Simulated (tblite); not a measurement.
## Geometry relaxation of BSi3NH10 (part 1 of 3)

BSi3NH10, computed with GFN2-xTB geometry optimisation, gas phase (tblite 0.8.0).

It belongs to a series of runs on one base structure; here: constitutional isomer.

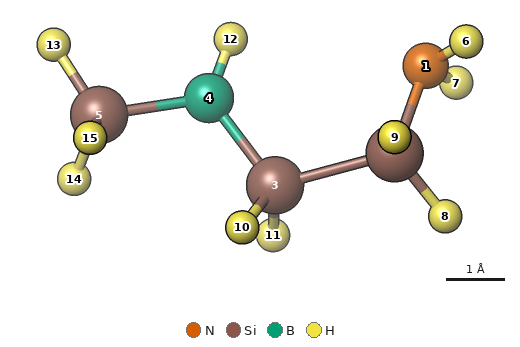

Fig. 1: The input geometry (ball-and-stick view, seen at a tilt; atoms are numbered from 1 in the order of the input).

Results in brief:

- outcome: converged
- total energy: −391.8390 eV
- hardware: 1 CPU thread, shared host
- wall time: 0.87 s
- peak memory: 0.18 GiB

Input file:
```
{"job": {"kind": "relax", "xc": "GFN2-xTB", "basis": "xTB"}, "charge": 0, "multiplicity": 1}
N     -2.594100    -1.095800     0.258600
Si    -2.100600     0.543900    -0.294800
Si     0.015900     0.606500    -0.970400
B      1.170900    -0.597200    -0.004900
Si     3.058500    -0.117700     0.054600
H     -3.348300    -0.917000     0.987100
H     -3.062300    -1.550800    -0.558900
H     -2.943400     0.980600    -1.390400
H     -2.201800     1.419400     0.885600
H      0.508200     1.974800    -0.705300
H      0.139800     0.308800    -2.415500
H      0.817700    -1.643400     0.423300
H      3.854100    -1.089800     0.829400
H      3.562100    -0.005800    -1.342400
H      3.118900     1.191400     0.716200
```

The first line tells a small driver script what to run in tblite; the rest is the geometry in Å.

Launched with:
```bash
OMP_NUM_THREADS=1 python <driver script> task.json out
```

Log:
```
step      E/eV     max force
  0    -391.15226    2.147
  1    -391.30218    1.189
  2    -391.37434    0.678
  3    -391.41262    0.906
  4    -391.50326    0.775
  5    -391.53099    0.458
  6    -391.55257    0.470
  7    -391.57529    0.700
  8    -391.59551    0.611
  9    -391.61114    0.277
 10    -391.62064    0.221
 11    -391.62730    0.308
 12    -391.63371    0.340
 13    -391.63962    0.234
 14    -391.64448    0.166
 15    -391.64818    0.156
 16    -391.65157    0.179
 17    -391.65594    0.204
 18    -391.66165    0.195
 19    -391.66743    0.187
 20    -391.67157    0.137
 21    -391.67423    0.107
 22    -391.67645    0.127
 23    -391.67951    0.156
 24    -391.68437    0.190
 25    -391.69100    0.224
 26    -391.69765    0.241
 27    -391.70270    0.180
 28    -391.70546    0.168
 29    -391.70816    0.167
 30    -391.71150    0.154
 31    -391.71532    0.154
 32    -391.71712    0.135
 33    -391.71867    0.098
 34    -391.72026    0.124
 35    -391.72225    0.121
 36    -391.72411    0.132
 37    -391.72562    0.098
 38    -391.72676    0.108
 39    -391.72800    0.116
 40    -391.72950    0.095
 41    -391.73072    0.087
 42    -391.73151    0.078
 43    -391.73237    0.104
 44    -391.73352    0.137
 45    -391.73533    0.146
 46    -391.73686    0.091
 47    -391.73762    0.093
 48    -391.73825    0.066
 49    -391.73892    0.087
 50    -391.73977    0.081
 51    -391.74060    0.088
 52    -391.74135    0.070
 53    -391.74209    0.075
 54    -391.74291    0.104
 55    -391.74394    0.127
 56    -391.74538    0.130
 57    -391.74762    0.161
 58    -391.75079    0.194
 59    -391.75407    0.157
 60    -391.75635    0.103
 61    -391.75771    0.109
 62    -391.75847    0.073
 63    -391.75978    0.083
 64    -391.76126    0.135
 65    -391.76292    0.139
 66    -391.76460    0.103
 67    -391.76610    0.076
 68    -391.76740    0.083
 69    -391.76851    0.099
 70    -391.76983    0.169
 71    -391.77171    0.166
 72    -391.77544    0.169
 73    -391.77880    0.158
 74    -391.78240    0.153
 75    -391.78525    0.141
 76    -391.78718    0.134
 77    -391.78888    0.149
 78    -391.79063    0.149
 79    -391.79464    0.146
 80    -391.79866    0.199
 81    -391.80130    0.421
 82    -391.80538    0.279
 83    -391.80921    0.121
 84    -391.81062    0.089
 85    -391.81167    0.145
 86    -391.81251    0.095
 87    -391.81381    0.091
 88    -391.81653    0.140
 89    -391.81911    0.134
 90    -391.82151    0.105
 91    -391.82368    0.132
 92    -391.82427    0.169
 93    -391.82570    0.077
 94    -391.82659    0.088
 95    -391.82904    0.100
 96    -391.83069    0.091
 97    -391.83206    0.093
 98    -391.83310    0.068
 99    -391.83384    0.058
100    -391.83428    0.057
101    -391.83474    0.055
102    -391.83540    0.059
103    -391.83602    0.050
104    -391.83676    0.090
105    -391.83735    0.058
106    -391.83773    0.042
107    -391.83795    0.027
108    -391.83809    0.026
109    -391.83820    0.026
110    -391.83830    0.031
111    -391.83845    0.027
112    -391.83862    0.021
113    -391.83878    0.025
114    -391.83887    0.020
115    -391.83892    0.018
116    -391.83896    0.013
117    -391.83900    0.014
118    -391.83902    0.011
119    -391.83903    0.010
120    -391.83905    0.009
```

Trajectory as extended XYZ (Å, eV, eV/Å), 32 of the 121 frames kept, from step=0 to step=120:
```
15
Properties=species:S:1:pos:R:3:forces:R:3 step=0 energy=-391.15226
N    -2.5941   -1.0958    0.2586   -1.6440   1.3530  -0.2780
Si   -2.1006    0.5439   -0.2948   -0.8300  -0.7370   0.7890
Si    0.0159    0.6065   -0.9704    0.9820  -0.1520  -0.2950
B     1.1709   -0.5972   -0.0049    0.3010  -0.8100   0.0420
Si    3.0585   -0.1177    0.0546   -0.2120  -0.2060   0.0010
H    -3.3483   -0.9170    0.9871    1.1170  -0.7560  -1.1480
H    -3.0623   -1.5508   -0.5589    0.5110   0.1910   1.1930
H    -2.9434    0.9806   -1.3904   -0.5070   0.2480  -0.0930
H    -2.2018    1.4194    0.8856   -0.3020  -0.0560  -0.0870
H     0.5082    1.9748   -0.7053   -0.0640   0.1420  -0.3100
H     0.1398    0.3088   -2.4155   -0.0150   0.2120   0.0070
H     0.8177   -1.6434    0.4233   -0.0650   0.2800  -0.0830
H     3.8541   -1.0898    0.8294    0.2360   0.2080  -0.1370
H     3.5621   -0.0058   -1.3424    0.1370  -0.0020   0.3870
H     3.1189    1.1914    0.7162    0.3550   0.0860   0.0100
15
Properties=species:S:1:pos:R:3:forces:R:3 step=4 energy=-391.50326
N    -2.6718   -0.9740    0.2165   -0.3040  -0.6640   0.2600
Si   -2.1262    0.5676   -0.2917    0.1290   0.5360  -0.3880
Si    0.0674    0.5778   -0.9714   -0.2640   0.1020  -0.0590
B     1.2089   -0.6700   -0.0272   -0.2380  -0.0040  -0.0690
Si    3.0515   -0.1328    0.0743    0.2740   0.0750   0.1490
H    -3.3330   -1.0046    0.9735   -0.0090   0.0540   0.2270
H    -3.0381   -1.5912   -0.4885    0.1780  -0.1200  -0.1730
H    -3.0053    1.0162   -1.3768   -0.1600   0.2530   0.0020
H    -2.2577    1.4158    0.8866   -0.2000   0.1210   0.1240
H     0.5002    1.9901   -0.7597    0.0090  -0.1620  -0.1990
H     0.1397    0.3424   -2.4297   -0.0020   0.1000  -0.0010
H     0.7908   -1.6539    0.4311   -0.0600  -0.2270   0.0420
H     3.9039   -1.0606    0.8121    0.3290  -0.0280   0.0810
H     3.5898   -0.0060   -1.2881    0.1770   0.0120   0.0070
H     3.1754    1.1911    0.7114    0.1420  -0.0470  -0.0040
15
Properties=species:S:1:pos:R:3:forces:R:3 step=8 energy=-391.59551
N    -2.7207   -0.9618    0.2148    0.2000   0.1840  -0.1220
Si   -2.1581    0.6083   -0.3177   -0.4120  -0.3530   0.2810
Si    0.0490    0.5717   -0.9828   -0.1410  -0.1440   0.0370
B     1.2011   -0.7035   -0.0433    0.1110   0.1290   0.1400
Si    3.0799   -0.1440    0.1046   -0.0860  -0.1790  -0.0690
H    -3.3373   -1.0361    1.0102    0.0470   0.0860  -0.1400
H    -2.9977   -1.6363   -0.4848    0.0810   0.1040   0.1140
H    -3.0708    1.0872   -1.3704   -0.0310   0.1430   0.0520
H    -2.3251    1.4308    0.8978   -0.0740  -0.0420  -0.1550
H     0.5015    1.9728   -0.8255    0.0610  -0.0010  -0.0390
H     0.1380    0.3777   -2.4420   -0.0450  -0.0240  -0.0850
H     0.7706   -1.6933    0.4350    0.1100   0.1170  -0.1620
H     3.9929   -1.0484    0.8189    0.0750   0.0410   0.0340
H     3.6391   -0.0042   -1.2554    0.0720  -0.0230   0.0550
H     3.2332    1.1872    0.7130    0.0320  -0.0370   0.0600
15
Properties=species:S:1:pos:R:3:forces:R:3 step=12 energy=-391.63371
N    -2.7143   -0.9614    0.2164    0.0680  -0.0920   0.0660
Si   -2.2135    0.6037   -0.3112    0.2120   0.2020  -0.1730
Si    0.0096    0.5550   -0.9833    0.0280   0.0500  -0.0160
B     1.2061   -0.6883   -0.0318   -0.0200   0.0920  -0.0720
Si    3.0910   -0.1662    0.1114    0.0740   0.0720   0.0250
H    -3.3339   -1.0318    1.0055   -0.0790  -0.0190  -0.0190
H    -2.9674   -1.6451   -0.4760    0.0120  -0.0680  -0.0040
H    -3.1035    1.1416   -1.3558   -0.0720   0.0340   0.0480
H    -2.3697    1.4348    0.8847   -0.0890   0.0380   0.0550
H     0.5080    1.9537   -0.8587   -0.0730  -0.0960   0.0150
H     0.1257    0.3840   -2.4544   -0.0980  -0.1010   0.0860
H     0.7829   -1.6936    0.4095    0.0710   0.0310  -0.0520
H     4.0410   -1.0378    0.8287   -0.0580   0.0130  -0.0020
H     3.6733   -0.0097   -1.2354    0.0300  -0.0550   0.0080
H     3.2602    1.1691    0.7228   -0.0070  -0.1020   0.0340
15
Properties=species:S:1:pos:R:3:forces:R:3 step=15 energy=-391.64818
N    -2.6940   -0.9631    0.2213   -0.0080   0.0500  -0.0200
Si   -2.2171    0.6184   -0.3217   -0.0180  -0.0900   0.0880
Si   -0.0032    0.5494   -0.9829    0.0840   0.0460  -0.0390
B     1.2126   -0.6659   -0.0338   -0.0090  -0.0600  -0.0870
Si    3.1004   -0.1699    0.1135    0.0110   0.0240  -0.0170
H    -3.3418   -1.0306    0.9908   -0.0060   0.0570  -0.0320
H    -2.9520   -1.6533   -0.4663    0.0920   0.0070  -0.0290
H    -3.1260    1.1688   -1.3400   -0.0720   0.0090  -0.0130
H    -2.4010    1.4386    0.8809   -0.0320   0.0280   0.0300
H     0.5011    1.9360   -0.8680   -0.0430   0.0840   0.0100
H     0.1034    0.3676   -2.4498   -0.0850  -0.1120   0.0240
H     0.8029   -1.6824    0.3857    0.0220  -0.0390   0.0070
H     4.0489   -1.0310    0.8328   -0.0170  -0.0890   0.0500
H     3.6919   -0.0217   -1.2249    0.0520  -0.0310  -0.0700
H     3.2696    1.1471    0.7349    0.0280   0.1170   0.0990
15
Properties=species:S:1:pos:R:3:forces:R:3 step=19 energy=-391.66743
N    -2.6743   -0.9571    0.2227   -0.0610   0.0200  -0.0010
Si   -2.2251    0.6305   -0.3185   -0.1070   0.1200  -0.0040
Si   -0.0028    0.5548   -0.9876   -0.1560  -0.0190   0.0860
B     1.2272   -0.6578   -0.0639    0.1340  -0.0330   0.0500
Si    3.1217   -0.1620    0.1142    0.0470   0.0190   0.0270
H    -3.3571   -1.0131    0.9621   -0.0200   0.0060  -0.0090
H    -2.8985   -1.6624   -0.4620    0.1050   0.0270  -0.0240
H    -3.1721    1.2008   -1.3149    0.1190  -0.1160   0.0860
H    -2.4519    1.4504    0.8847    0.0520  -0.0400  -0.0240
H     0.4778    1.9460   -0.8793    0.0050   0.1180  -0.0660
H     0.0446    0.3075   -2.4420   -0.0310  -0.0310  -0.0830
H     0.8353   -1.6817    0.3558   -0.0050  -0.0390  -0.0320
H     4.0470   -1.0483    0.8509   -0.1010   0.0030  -0.0270
H     3.7327   -0.0475   -1.2283    0.0060   0.0290   0.0890
H     3.2912    1.1479    0.7786    0.0140  -0.0640  -0.0680
15
Properties=species:S:1:pos:R:3:forces:R:3 step=23 energy=-391.67951
N    -2.6742   -0.9432    0.2216   -0.0040   0.0500   0.0270
Si   -2.2403    0.6495   -0.3128    0.0750  -0.0850   0.0890
Si   -0.0208    0.5574   -0.9803    0.0970   0.0160  -0.0340
B     1.2481   -0.6551   -0.0751   -0.1430   0.0630   0.0000
Si    3.1385   -0.1572    0.1187   -0.0950  -0.0560  -0.0160
H    -3.3735   -1.0065    0.9438   -0.0500  -0.0500  -0.0310
H    -2.8445   -1.6633   -0.4622    0.0550   0.0190   0.0030
H    -3.1863    1.2030   -1.2936   -0.0430   0.0070  -0.1150
H    -2.4737    1.4544    0.8901    0.0420   0.0390   0.0830
H     0.4606    1.9639   -0.9035   -0.0490  -0.0850  -0.0880
H     0.0030    0.2694   -2.4420   -0.0170   0.0290   0.1120
H     0.8559   -1.6883    0.3299    0.0410   0.0140  -0.0590
H     4.0313   -1.0607    0.8592    0.0060  -0.0630   0.0450
H     3.7615   -0.0548   -1.2128    0.0500   0.0560   0.0060
H     3.3099    1.1394    0.7914    0.0350   0.0480  -0.0230
15
Properties=species:S:1:pos:R:3:forces:R:3 step=27 energy=-391.70270
N    -2.6768   -0.9154    0.2320    0.0600   0.0030   0.1200
Si   -2.2474    0.6792   -0.2789   -0.1120   0.0050   0.0340
Si   -0.0423    0.5686   -0.9686    0.0180  -0.0330   0.0090
B     1.2476   -0.6222   -0.0891    0.0390  -0.0650  -0.0280
Si    3.1452   -0.1633    0.1267   -0.0080   0.0230   0.0250
H    -3.4312   -1.0127    0.8938   -0.0020  -0.1040  -0.1470
H    -2.7106   -1.6467   -0.4596   -0.0590  -0.0270   0.0940
H    -3.2054    1.1906   -1.2842    0.0650   0.0510   0.0110
H    -2.4876    1.4737    0.9325    0.0270   0.0210  -0.0010
H     0.4091    1.9749   -0.9915    0.0440   0.0530  -0.0680
H    -0.0871    0.2026   -2.4044    0.0170   0.0020  -0.0300
H     0.9108   -1.6980    0.2504   -0.0850   0.0330  -0.0480
H     3.9820   -1.1072    0.8876   -0.0160  -0.0210   0.0180
H     3.8331   -0.0434   -1.1697   -0.0050  -0.0100  -0.0340
H     3.3563    1.1274    0.7954    0.0180   0.0680   0.0460
15
Properties=species:S:1:pos:R:3:forces:R:3 step=31 energy=-391.71532
N    -2.6580   -0.9047    0.2593   -0.0280   0.0010   0.0570
Si   -2.2720    0.7032   -0.2522    0.1330  -0.0740   0.0200
Si   -0.0596    0.5727   -0.9624   -0.0350   0.0670  -0.0280
B     1.2612   -0.6069   -0.1119   -0.0090   0.0280  -0.0480
Si    3.1594   -0.1595    0.1395    0.0430   0.0300   0.0130
H    -3.4791   -1.0411    0.8247   -0.0690   0.0160   0.0510
H    -2.6224   -1.6408   -0.4249    0.0660  -0.0700  -0.0630
H    -3.2175    1.2111   -1.2684    0.0260   0.0380   0.0220
H    -2.5084    1.4952    0.9602    0.0030   0.0140  -0.0030
H     0.3815    1.9848   -1.0722    0.0170  -0.0570  -0.0290
H    -0.1533    0.1504   -2.3839    0.0250   0.0050  -0.0050
H     0.9308   -1.6981    0.1770   -0.0720  -0.0050  -0.0280
H     3.9501   -1.1390    0.9124   -0.0270   0.0430  -0.0090
H     3.8860   -0.0460   -1.1417   -0.0590  -0.0250   0.0280
H     3.3970    1.1267    0.8169   -0.0130  -0.0100   0.0230
15
Properties=species:S:1:pos:R:3:forces:R:3 step=35 energy=-391.72225
N    -2.6588   -0.9175    0.2802   -0.0020  -0.0110  -0.1060
Si   -2.2533    0.6874   -0.2351   -0.0740   0.0250   0.0120
Si   -0.0597    0.5828   -0.9672    0.0770  -0.0820  -0.0240
B     1.2567   -0.6026   -0.1228   -0.0170   0.0070   0.0210
Si    3.1551   -0.1505    0.1446   -0.1200  -0.0110   0.0040
H    -3.5026   -1.0516    0.8145   -0.0140   0.0270   0.0160
H    -2.6075   -1.6438   -0.4191    0.0360   0.0020   0.0780
H    -3.1861    1.2102   -1.2647    0.0570  -0.0190   0.0950
H    -2.4867    1.5008    0.9656    0.0030  -0.0310  -0.0120
H     0.3889    1.9822   -1.0949    0.0230   0.0690  -0.0150
H    -0.1456    0.1518   -2.3832   -0.0090  -0.0090  -0.0620
H     0.9041   -1.6923    0.1575    0.0120   0.0450  -0.0390
H     3.9282   -1.1388    0.9154    0.0370   0.0130   0.0330
H     3.8695   -0.0455   -1.1394    0.0000  -0.0090  -0.0190
H     3.3933    1.1356    0.8212   -0.0100  -0.0160   0.0200
15
Properties=species:S:1:pos:R:3:forces:R:3 step=39 energy=-391.72800
N    -2.6654   -0.9155    0.2837    0.0140   0.0300   0.0000
Si   -2.2510    0.6887   -0.2194    0.0780  -0.0110   0.0090
Si   -0.0572    0.5823   -0.9793   -0.0470   0.0820  -0.0680
B     1.2571   -0.5924   -0.1359   -0.0360   0.0100   0.0110
Si    3.1460   -0.1481    0.1543    0.0650  -0.0190   0.0130
H    -3.5256   -1.0573    0.7904    0.0210   0.0140  -0.0240
H    -2.5577   -1.6549   -0.3924    0.0030  -0.0320   0.0330
H    -3.1755    1.2246   -1.2349   -0.0420   0.0210  -0.0470
H    -2.4940    1.5042    0.9744    0.0290  -0.0230   0.0590
H     0.3866    1.9866   -1.1357   -0.0120  -0.0260   0.0010
H    -0.1670    0.1333   -2.3904   -0.0100  -0.0010  -0.0270
H     0.8989   -1.6833    0.1151    0.0130  -0.0570   0.0030
H     3.9194   -1.1364    0.9290   -0.0010   0.0110   0.0200
H     3.8768   -0.0539   -1.1252   -0.0360   0.0010   0.0140
H     3.4040    1.1299    0.8387   -0.0370   0.0000   0.0040
15
Properties=species:S:1:pos:R:3:forces:R:3 step=43 energy=-391.73237
N    -2.6643   -0.9098    0.2903    0.0710   0.0560   0.0520
Si   -2.2353    0.6935   -0.1984   -0.0680   0.0390  -0.0440
Si   -0.0619    0.5961   -1.0068    0.0160  -0.0820   0.0440
B     1.2487   -0.5784   -0.1482    0.0270  -0.0160  -0.0450
Si    3.1425   -0.1482    0.1688   -0.0650   0.0040   0.0230
H    -3.5479   -1.0611    0.7477   -0.0430   0.0370   0.0370
H    -2.4990   -1.6680   -0.3487    0.0460  -0.0620  -0.0640
H    -3.1644    1.2363   -1.2135   -0.0040   0.0070   0.0100
H    -2.4830    1.5003    1.0040    0.0540  -0.0510   0.0100
H     0.3791    1.9933   -1.1856    0.0020   0.0310  -0.0220
H    -0.1973    0.1092   -2.4026   -0.0070   0.0270  -0.0300
H     0.8992   -1.6834    0.0633    0.0060   0.0140   0.0090
H     3.8996   -1.1386    0.9530    0.0130  -0.0150   0.0230
H     3.8758   -0.0597   -1.1081   -0.0130   0.0000   0.0000
H     3.4037    1.1265    0.8573   -0.0330   0.0100  -0.0020
15
Properties=species:S:1:pos:R:3:forces:R:3 step=46 energy=-391.73686
N    -2.6532   -0.9111    0.2945   -0.0210  -0.0590   0.0010
Si   -2.2227    0.6900   -0.2012   -0.0450  -0.0080  -0.0740
Si   -0.0584    0.5947   -1.0274    0.0630  -0.0050   0.0200
B     1.2393   -0.5831   -0.1578    0.0160  -0.0390   0.0050
Si    3.1254   -0.1508    0.1799   -0.0110   0.0520   0.0110
H    -3.5445   -1.0430    0.7486    0.0480   0.0110  -0.0040
H    -2.4942   -1.6849   -0.3334    0.0200   0.0860   0.0240
H    -3.1524    1.2414   -1.2125   -0.0070   0.0060   0.0550
H    -2.4434    1.4734    1.0199    0.0250  -0.0010  -0.0020
H     0.3885    1.9972   -1.1895   -0.0220  -0.0400  -0.0160
H    -0.1865    0.1261   -2.4299   -0.0200   0.0260  -0.0190
H     0.8867   -1.6843    0.0632   -0.0120  -0.0080  -0.0070
H     3.9009   -1.1291    0.9661   -0.0230   0.0140  -0.0090
H     3.8393   -0.0623   -1.1104    0.0110   0.0020   0.0400
H     3.3708    1.1336    0.8622   -0.0240  -0.0360  -0.0260
15
Properties=species:S:1:pos:R:3:forces:R:3 step=50 energy=-391.73977
N    -2.6478   -0.9079    0.3001    0.0030   0.0470   0.0200
Si   -2.2206    0.6913   -0.2043    0.0660  -0.0030   0.0460
Si   -0.0528    0.5923   -1.0400   -0.0570  -0.0340  -0.0370
B     1.2370   -0.5893   -0.1668   -0.0200  -0.0050  -0.0060
Si    3.1148   -0.1494    0.1925   -0.0060  -0.0340  -0.0140
H    -3.5472   -1.0394    0.7367    0.0400  -0.0240  -0.0100
H    -2.4602   -1.6848   -0.3119   -0.0040  -0.0090  -0.0270
H    -3.1565    1.2550   -1.1973   -0.0340   0.0130   0.0200
H    -2.4201    1.4592    1.0341    0.0240   0.0060  -0.0580
H     0.3835    1.9929   -1.2197    0.0090   0.0010   0.0090
H    -0.2001    0.1329   -2.4466   -0.0070   0.0080   0.0280
H     0.8810   -1.6908    0.0423   -0.0050  -0.0290  -0.0020
H     3.8930   -1.1238    0.9792   -0.0240   0.0020   0.0100
H     3.8341   -0.0627   -1.0922    0.0340   0.0060  -0.0090
H     3.3575    1.1327    0.8664   -0.0170   0.0550   0.0300
15
Properties=species:S:1:pos:R:3:forces:R:3 step=54 energy=-391.74291
N    -2.6293   -0.9004    0.3110    0.0120  -0.0200  -0.0230
Si   -2.2048    0.6953   -0.2003   -0.0560   0.0310  -0.0170
Si   -0.0558    0.5857   -1.0607    0.0110   0.0120   0.0110
B     1.2322   -0.5954   -0.1843   -0.0190  -0.0080  -0.0220
Si    3.1037   -0.1460    0.2025   -0.0180   0.0310   0.0030
H    -3.5443   -1.0373    0.7106    0.0200  -0.0270   0.0200
H    -2.4137   -1.6774   -0.2916   -0.0120  -0.0330  -0.0230
H    -3.1684    1.2691   -1.1667    0.0260  -0.0190   0.0380
H    -2.3860    1.4505    1.0406    0.0190   0.0920   0.0440
H     0.3731    1.9885   -1.2504    0.0200  -0.0250   0.0120
H    -0.2319    0.1259   -2.4575   -0.0010  -0.0230  -0.0570
H     0.8813   -1.7030    0.0095    0.0060   0.0080  -0.0060
H     3.8633   -1.1241    1.0006   -0.0020   0.0030   0.0230
H     3.8419   -0.0649   -1.0738    0.0200   0.0150   0.0210
H     3.3342    1.1415    0.8829   -0.0290  -0.0380  -0.0240
```

Hardware: one thread of Arm Neoverse V1. The machine was shared with other jobs.
